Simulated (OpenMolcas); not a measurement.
# HCl (SMILES Cl), step by step

Wanted: a single-point energy (UHF/3-21G), then a single-point energy (CASSCF(2,2)/3-21G), then a single-point energy (CASPT2(2,2)/3-21G), then the energy (SC-NEVPT2(2,2)/3-21G), then a single-point energy (MRCI(2,2)/3-21G) of HCl. 

Program for the calculation: OpenMolcas 26.06.

### 1 Starting point

The species is HCl (2 atoms), meant as a singlet with charge 0. SMILES: `Cl`. The Cl1–H2 distance was set to 2.558 Å, away from the relaxed value.

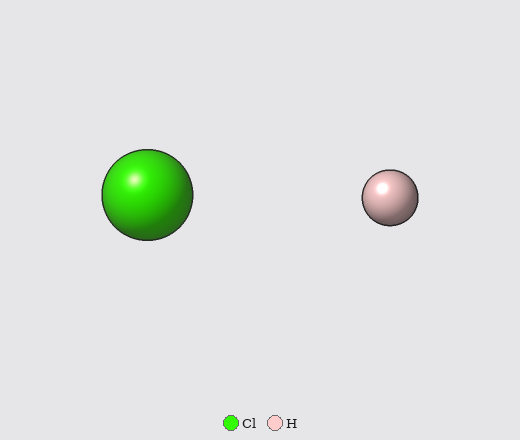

The structure, seen from a chosen angle (chlorine green, hydrogen pink).

### 2 A single-point energy at UHF/3-21G (run 1)

step1.input reads:

```
&GATEWAY
BasLib=$CurrDir
Coord
2
angstrom
Cl       1.638015      -0.535505       0.842408
H       -0.546000       0.178500      -0.280800
Basis=3-21G
Group=NoSym
&SEWARD
&SCF
UHF
Scramble=0.25
PrOrbitals=1 1
```

The basis set 3-21G is read from a file made from the Basis Set Exchange's data (not shown).

Run with:

```bash
export MOLCAS_MEM=1860
pymolcas step1.input > step1.log
```

Standard output:

```text
--- Start Module: gateway ---
[...]
--- Stop Module: gateway /rc=_RC_ALL_IS_WELL_ ---
--- Start Module: seward ---
[...]
      Basis functions           15
--- Stop Module: seward /rc=_RC_ALL_IS_WELL_ ---
--- Start Module: scf ---
[...]
       Convergence after  26 Iterations
[...]
::    Total SCF energy                               -457.7770210155
[...]
      Total spin, S                                     0.5848148138
[...]
      Total electronic charge=   18.000000
      Total            charge=   -0.000000
[...]
      Dipole Moment (debye):
      Origin of the operator (angstrom)=    1.5768   -0.5155    0.8109
                   X= -2.5127E-01               Y=  8.2145E-02               Z= -1.2922E-01           Total=  2.9425E-01
      Quadrupole Moment (debye*angstrom):
[...]
--- Stop Module: scf /rc=_RC_ALL_IS_WELL_ ---
[...]
```

It took 2 s on 1 thread of Arm Neoverse V1, shared host; peak memory 0.37 GiB.

### 3 A single-point energy at CASSCF(2,2)/3-21G (run 2)

step2.input reads:

```
>>> EXPORT MOLCAS_PRINT=2

&GATEWAY
 BASLIB = $CurrDir
 COORD
 2
 angstrom
 Cl       1.638015      -0.535505       0.842408
 H       -0.546000       0.178500      -0.280800
 BASIS = 3-21G
 GROUP = NoSym

&SEWARD

&RASSCF
 FILEORB = $CurrDir/step1.UnaOrb
 SPIN = 1
 NACTEL = 2 0 0
 INACTIVE = 8
 RAS2 = 2
 ORBLISTING = Nothing
```

The basis set 3-21G is read from a file made from the Basis Set Exchange's data (not shown).

Run with:

```bash
export MOLCAS_MEM=1860
pymolcas step2.input > step2.log
```

Standard output:

```text
--- Start Module: gateway ---
[...]
--- Stop Module: gateway /rc=_RC_ALL_IS_WELL_ ---
--- Start Module: seward ---
[...]
      Basis functions           15
--- Stop Module: seward /rc=_RC_ALL_IS_WELL_ ---
--- Start Module: rasscf ---
[...]
      Number of active orbitals                  2
[...]
      Spin quantum number                      0.0
[...]
      Active orbitals                            2
[...]
      Number of CSFs                             3
[...]
      Number of root(s) required                 1
[...]
      Convergence after  7 iterations
[...]
      printout of CI-coefficients larger than  0.05 for root  1
      energy=    -457.786899
      conf/sym  11     Coeff  Weight
             1  20  -0.86349 0.74561
             3  02   0.50437 0.25439
      Natural orbitals and occupation numbers for root  1
      sym 1:   1.491213   0.508787
      ************************************************************************************************************************
      *                                                    Final results                                                     *
[...]
::    RASSCF root number  1 Total energy:   -457.78689942
[...]
      Total electronic charge=   18.000000
      Total            charge=   -0.000000
[...]
      Dipole Moment (debye):
      Origin of the operator (angstrom)=    1.5768   -0.5155    0.8109
                   X= -4.3619E-01               Y=  1.4260E-01               Z= -2.2432E-01           Total=  5.1080E-01
      Quadrupole Moment (debye*angstrom):
[...]
--- Stop Module: rasscf /rc=_RC_ALL_IS_WELL_ ---
[...]
```

Run time: 1.6 s. Hardware: 1 thread of Arm Neoverse V1, shared host; peak memory 0.37 GiB.

### 4 The energy at CASPT2(2,2)/3-21G (run 3)

step3.inp reads:

```
* ClH CASPT2

&GATEWAY
 BASLIB=$CurrDir
 COORD
 2
 angstrom
 Cl       1.638015      -0.535505       0.842408
 H       -0.546000       0.178500      -0.280800
 BASIS=3-21G
 GROUP=NoSym

&SEWARD

&RASSCF
 FILEORB=$CurrDir/step2.RasOrb
 SPIN=1
 NACTEL=2 0 0
 INACTIVE=8
 RAS2=2
 ORBLISTING=Nothing

&CASPT2
 IMAGINARY=0.1
 FROZEN=5
```

The basis set 3-21G is read from a file made from the Basis Set Exchange's data (not shown).

Run with:

```bash
export MOLCAS_MEM=1860
pymolcas step3.inp > step3.log
```

Standard output:

```text
--- Start Module: gateway ---
[...]
--- Stop Module: gateway /rc=_RC_ALL_IS_WELL_ ---
[...]
      Basis functions           15
[...]
--- Start Module: rasscf ---
[...]
      Number of active orbitals                  2
[...]
      Spin quantum number                      0.0
[...]
      Active orbitals                            2
[...]
      Number of CSFs                             3
[...]
      Number of root(s) required                 1
[...]
      Convergence after  4 iterations
[...]
      printout of CI-coefficients larger than  0.05 for root  1
      energy=    -457.786899
      conf/sym  11     Coeff  Weight
             1  20  -0.86349 0.74561
             3  02   0.50437 0.25439
      Natural orbitals and occupation numbers for root  1
      sym 1:   1.491214   0.508786
      ************************************************************************************************************************
      *                                                    Final results                                                     *
[...]
::    RASSCF root number  1 Total energy:   -457.78689942
[...]
      Total electronic charge=   18.000000
      Total            charge=   -0.000000
[...]
      Dipole Moment (debye):
      Origin of the operator (angstrom)=    1.5768   -0.5155    0.8109
                   X= -4.3620E-01               Y=  1.4260E-01               Z= -2.2433E-01           Total=  5.1081E-01
      Quadrupole Moment (debye*angstrom):
[...]
--- Stop Module: rasscf /rc=_RC_ALL_IS_WELL_ ---
--- Start Module: caspt2 ---
[...]
 ###    WARNING: User changed nr of frozen orbitals.                         ###
 ###############################################################################
[...]
      E2 (Variational):          -0.0315106956
      Total energy:            -457.8184101116
[...]
      Reference weight:           0.98790
[...]
::    CASPT2 Root  1     Total energy:   -457.81841011
[...]
--- Stop Module: caspt2 /rc=_RC_ALL_IS_WELL_ ---
[...]
```

Wall time 1.6 s (1 thread of Arm Neoverse V1, shared host); peak memory 0.37 GiB.

### 5 A single-point energy at SC-NEVPT2(2,2)/3-21G (run 4)

step4.input reads:

```
&gateway
baslib=$CurrDir
coord
2
angstrom
Cl       1.638015      -0.535505       0.842408
H       -0.546000       0.178500      -0.280800
basis=3-21G
group=NoSym
&seward
&rasscf
fileorb=$CurrDir/step2.RasOrb
spin=1
nactel=2 0 0
inactive=8
ras2=2
orblisting=Nothing
&caspt2
sc-nevpt2
frozen=5
```

The basis set 3-21G is read from a file made from the Basis Set Exchange's data (not shown).

Run with:

```bash
export MOLCAS_MEM=1860
pymolcas step4.input > step4.log
```

Standard output:

```text
--- Start Module: gateway ---
[...]
--- Stop Module: gateway /rc=_RC_ALL_IS_WELL_ ---
[...]
      Basis functions           15
[...]
--- Start Module: rasscf ---
[...]
      Number of active orbitals                  2
[...]
      Spin quantum number                      0.0
[...]
      Active orbitals                            2
[...]
      Number of CSFs                             3
[...]
      Number of root(s) required                 1
[...]
      Convergence after  4 iterations
[...]
      printout of CI-coefficients larger than  0.05 for root  1
      energy=    -457.786899
      conf/sym  11     Coeff  Weight
             1  20  -0.86349 0.74561
             3  02   0.50437 0.25439
      Natural orbitals and occupation numbers for root  1
      sym 1:   1.491214   0.508786
      ************************************************************************************************************************
      *                                                    Final results                                                     *
[...]
::    RASSCF root number  1 Total energy:   -457.78689942
[...]
      Total electronic charge=   18.000000
      Total            charge=   -0.000000
[...]
      Dipole Moment (debye):
      Origin of the operator (angstrom)=    1.5768   -0.5155    0.8109
                   X= -4.3620E-01               Y=  1.4260E-01               Z= -2.2433E-01           Total=  5.1081E-01
      Quadrupole Moment (debye*angstrom):
[...]
--- Stop Module: rasscf /rc=_RC_ALL_IS_WELL_ ---
--- Start Module: caspt2 ---
[...]
 ###    WARNING: User changed nr of frozen orbitals.                         ###
 ###############################################################################
[...]
      E2 (Variational):          -0.0309912362
[...]
      E2 (Variational):          -0.0309741897
      Total energy:            -457.8178736058
[...]
      Reference weight:           0.98840
[...]
::    SC-NEVPT2 Root  1     Total energy:   -457.81787361
[...]
--- Stop Module: caspt2 /rc=_RC_ALL_IS_WELL_ ---
[...]
```

Run time: 1.6 s. Hardware: 1 thread of Arm Neoverse V1, shared host; peak memory 0.37 GiB.

### 6 A single-point energy at MRCI(2,2)/3-21G (run 5)

step5.inp reads:

```
* ClH MRCI
>>> EXPORT MOLCAS_PRINT=2
&GATEWAY
BASLIB=$CurrDir
COORD
2
angstrom
Cl       1.638015      -0.535505       0.842408
H       -0.546000       0.178500      -0.280800
BASIS=3-21G
GROUP=NoSym
&SEWARD
&RASSCF
FILEORB=$CurrDir/step2.RasOrb
SPIN=1
NACTEL=2 0 0
INACTIVE=8
RAS2=2
ORBLISTING=Nothing
&MOTRA
LUMORB
FROZEN=5
&GUGA
ELECTRONS=8
SPIN=1
INACTIVE=3
ACTIVE=2
CIALL=1
&MRCI
SDCI
```

The basis set 3-21G is read from a file made from the Basis Set Exchange's data (not shown).

Run with:

```bash
export MOLCAS_MEM=1860
pymolcas step5.inp > step5.log
```

Standard output:

```text
--- Start Module: gateway ---
[...]
--- Stop Module: gateway /rc=_RC_ALL_IS_WELL_ ---
[...]
      Basis functions           15
[...]
      Number of active orbitals                  2
[...]
      Spin quantum number                      0.0
[...]
      Active orbitals                            2
[...]
      Number of CSFs                             3
[...]
      Number of root(s) required                 1
[...]
      Convergence after  4 iterations
[...]
      printout of CI-coefficients larger than  0.05 for root  1
      energy=    -457.786899
      conf/sym  11     Coeff  Weight
             1  20  -0.86349 0.74561
             3  02   0.50437 0.25439
      Natural orbitals and occupation numbers for root  1
      sym 1:   1.491214   0.508786
      ************************************************************************************************************************
      *                                                    Final results                                                     *
[...]
::    RASSCF root number  1 Total energy:   -457.78689942
[...]
      Dipole Moment (debye):
      Origin of the operator (angstrom)=    1.5768   -0.5155    0.8109
                   X= -4.3620E-01               Y=  1.4260E-01               Z= -2.2433E-01           Total=  5.1081E-01
      Quadrupole Moment (debye*angstrom):
[...]
      *** WARNING: Default frozen orbitals is overwritten by user input.
      *** Default values:   5
[...]
--- Start Module: guga ---
[...]
--- Stop Module: guga /rc=_RC_ALL_IS_WELL_ ---
--- Start Module: mrci ---
[...]
       (But an ACPF correction will be computed)
       USE THE DEFAULT ACPF G-VALUE GFAC=  0.25000000000000000
[...]
                      CI ENERGY:  -457.82326741
[...]
                ACPF CORRECTION:    -0.00045130
[...]
      Total electronic charge=   18.000000
      Total            charge=   -0.000000
[...]
     ACPF CORRECTION:     -0.00045130
[...]
  CI State   1     Total energy:   -457.82326741     QDav:     -0.00060423     QACPF:     -0.00045130
[...]
--- Stop Module: mrci /rc=_RC_ALL_IS_WELL_ ---
[...]
```

Run time: 1.7 s. Hardware: 1 thread of Arm Neoverse V1, shared host; peak memory 0.37 GiB.

### 7 Outcome

| quantity | value |
| --- | --- |
| run 1, UHF/3-21G: total energy | -457.77702 Eh |
| run 1, UHF/3-21G: dipole moment | 0.29 D |
| run 1, UHF/3-21G: HOMO energy | -12.78 eV |
| run 1, UHF/3-21G: LUMO energy | -0.94 eV |
| run 1, UHF/3-21G: HOMO–LUMO gap | 11.84 eV |
| run 1, UHF/3-21G: ⟨S²⟩ | 0.927 |
| run 2, CASSCF(2,2)/3-21G: total energy | -457.78690 Eh |
| run 2, CASSCF(2,2)/3-21G: dipole moment (CASSCF density) | 0.51 D |
| run 3, CASPT2(2,2)/3-21G: total energy | -457.81841 Eh |
| run 3, CASPT2(2,2)/3-21G: dipole moment (CASSCF density) | 0.51 D |
| run 4, SC-NEVPT2(2,2)/3-21G: total energy | -457.81787 Eh |
| run 4, SC-NEVPT2(2,2)/3-21G: dipole moment (CASSCF density) | 0.51 D |
| run 5, MRCI(2,2)/3-21G: total energy | -457.82327 Eh |
| run 5, MRCI(2,2)/3-21G: dipole moment (CASSCF density) | 0.51 D |

What this shows: ⟨S²⟩ (run 1, UHF/3-21G) is 0.93 where a pure singlet has 0.00: the reference is spin-contaminated.
